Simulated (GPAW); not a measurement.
# ethane-1,2-diamine between two Cu chains: current against bias, fitted and tested on a withheld row

System: ethane-1,2-diamine between two Cu chains, 12 Cu, 2 N, 8 H and 2 C in the cell. Cell as run: a = 9.048, b = 9.000, c = 32.554 Å, angles 90.0, 90.0, 90.0°, 24 atoms. From the study “Geometry or basis: what sets the conductance of ethane-1,2-diamine between two Cu chains”.

Method: GPAW LCAO, PAW setups; relaxation of the junction within the symmetry of its start, lead ends held; GPAW LCAO, PAW setups; Landauer transmission from Green's functions with principal layers (ASE), zero bias (GPAW 26.7.0). Settings shared by all rows: DZP basis, PBE, grid spacing 0.18 Å, smearing width 0.1 eV, energies (-2, 2, 0.025) eV, broadening 0.0001 eV, 1×1×3 SCF mesh, 16 k-points along the leads, period 6.9 Å, temperature 300 K. The leads kept an estimated spacing and the cell its length, so the junction may be under some tension or compression. The geometry comes from the orbital basis, which tends to overbind, and kept the symmetry of the start, so a structure of lower symmetry may lie lower. Semilocal functionals put molecular levels too near the Fermi level, so such conductances usually come out too high, and chain electrodes have a sharper density of states than real ones. The currents use the zero-bias T(E) throughout, which holds only while the bias is small against the distance to the nearest feature.

Current through one cell, from the zero-bias transmission. not self-consistent under bias; the bias window is split evenly.

The table, with one value held back:

| bias (V) | current (μA) |
| --- | --- |
| 0.1 | 0.070 |
| 0.2 | 0.138 |
| 0.5 | ? |
| 1 | 0.826 |
| 1.5 | 1.401 |
| 2 | 2.063 |

**Question.** What current should the row at bias = 0.5 V hold? Fit a suitable law to the other rows.

**Law.** With a transmission fixed at zero bias and a window split evenly, the current is odd in the bias: the first term is the conductance and the next ones follow the change of the transmission across the window. In symbols, I = c1 V + c3 V³ + c5 V⁵, with current in μA.

**Fit.** Least squares on 5 rows gives c1 = 0.70905, c3 = 0.12575 and c5 = -0.011291.

```csv
bias (V),computed,fit,computed − fit
0.1,0.070,0.0710,-0.0010
0.2,0.138,0.1428,-0.0048
1,0.826,0.8235,0.0025
1.5,1.401,1.4022,-0.0012
2,2.063,2.0628,0.0002
```

In this fit the linear term is a conductance of 0.00915 G₀ (G₀ = 77.48 μS).

**Prediction.** At bias = 0.5 V the law predicts 0.3699 μA. The computed value is 0.357 μA, 0.0129 below the prediction. The row lies between fitted rows, so this is an interpolation. The miss is 5.1 times the rms residual of the fit, 0.0025.

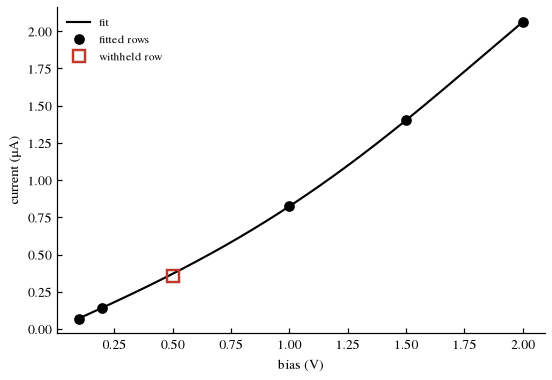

The rows, the fitted law and the withheld row.

Cost of the run (GPAW, transmission, PBE, LCAO, Cu6H4CN, 24 atoms, k-mesh 1×1×3, basis dzp, transverse mesh 1×1): 80 s of wall time on 1 thread of Arm Neoverse V1, shared host.

[Logs are printed without paths, hosts, clocks, repeated set-up lines and the standing remarks that a program may print on its own settings, such as how far it seeks lower states.]

[Hosts, paths, dates, database ids (printed as entryN), source tags and the programs' standing remarks are cut or masked in the printed files.]
